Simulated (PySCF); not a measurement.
C7H12Si

Input

```
{"job": {"kind": "nmr", "xc": "PBE0", "basis": "pcSseg-1"}, "charge": 0, "multiplicity": 1}
C     -3.879172    -0.463603     0.194411
C     -2.377242    -0.562820     0.427286
C     -1.618193     0.554882    -0.296896
C     -0.152497     0.468107    -0.039246
C      0.767668     0.266795    -0.981987
C      2.145994     0.186529    -0.706398
C      3.332152     0.122752    -0.473010
Si     5.131976     0.029234    -0.096118
H     -4.260654     0.487123     0.561466
H     -4.107465    -0.537481    -0.866822
H     -4.398844    -1.265673     0.713378
H     -2.013490    -1.529203     0.070519
H     -2.169435    -0.503484     1.497984
H     -1.988613     1.519673     0.064108
H     -1.816357     0.495153    -1.369240
H      0.154265     0.563759     0.994452
H      0.485465     0.162525    -2.023454
H      5.821768     1.091684    -0.833969
H      5.629170    -1.285380    -0.513068
H      5.308354     0.210110     1.348110
```

Command:

```sh
OMP_NUM_THREADS=1 python probes_run.py task.json out
```

Geometry: GFN2-xTB.

Theory: PBE0/pcSseg-1, SCF density, gas phase, non-relativistic (PySCF).

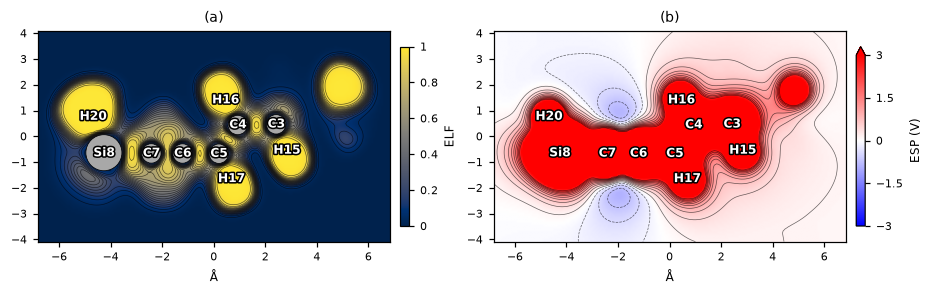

Figure 1. (a) electron localisation function; (b) electrostatic potential on the plane of atoms C4, C5 and C6. Grey discs cover the atomic cores in the ELF map.

Q: Describe what can be read from this map.

A: Atoms in the plane: C, Si and H. C–C (1.21 Å): the ELF peaks at about 0.85 between the atoms: a multiple bond. C–Si (1.84 Å): the ELF peaks at about 0.95 between the atoms: localised, covalent bonding. C–H (1.08 Å): the ELF climbs to about 1 towards the hydrogen, as it does in any bond to H: an ordinary covalent bond to hydrogen. C–C (1.33 Å): the ELF peaks at about 0.95 between the atoms: a multiple bond. Si–H (1.47 Å): the ELF climbs to about 1 towards the hydrogen. In this plane, outside the dense part of the molecule, the potential is most negative (−0.9 V) near C7.

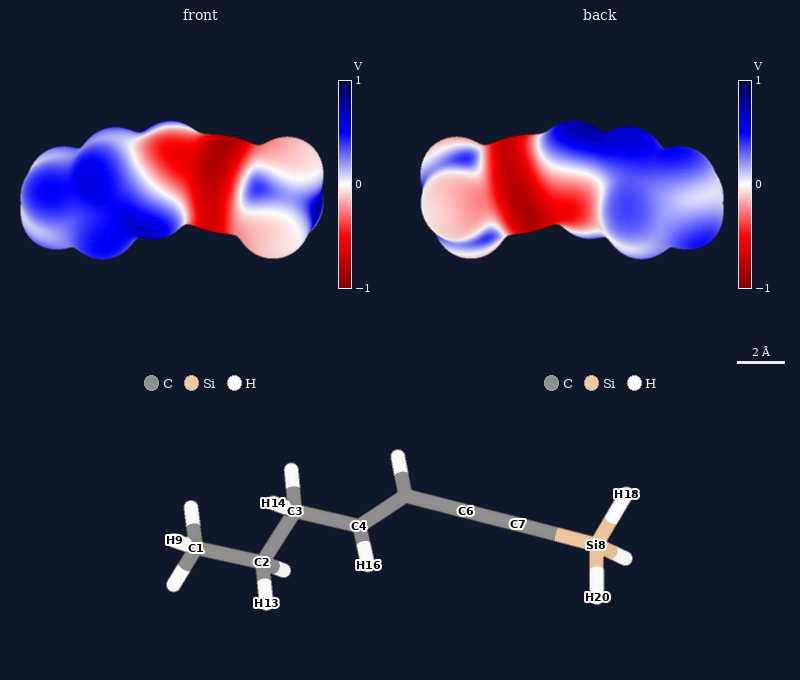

Figure 2. The electrostatic potential painted on the density surface at 0.001 e/bohr³, seen from the front and from behind; the colour scale runs from red (negative) to blue (positive). The bare structure is drawn below in the same view.

Q: Where is the surface potential most negative and most positive?

A: The most negative region (about −0.8 V) lies over C6 and C7, the most positive (about +0.8 V) over Si8 and H17.

Q: How polar is the molecule by this calculation?

A: Its dipole moment is 1.69 D.

Run time: the PBE0/pcSseg-1 NMR shielding run behind this (20 atoms in its input) needed 41 s of wall time on one thread of Arm Neoverse V1, with a peak memory of 0.9 GiB. The host was shared, so the time is rough.
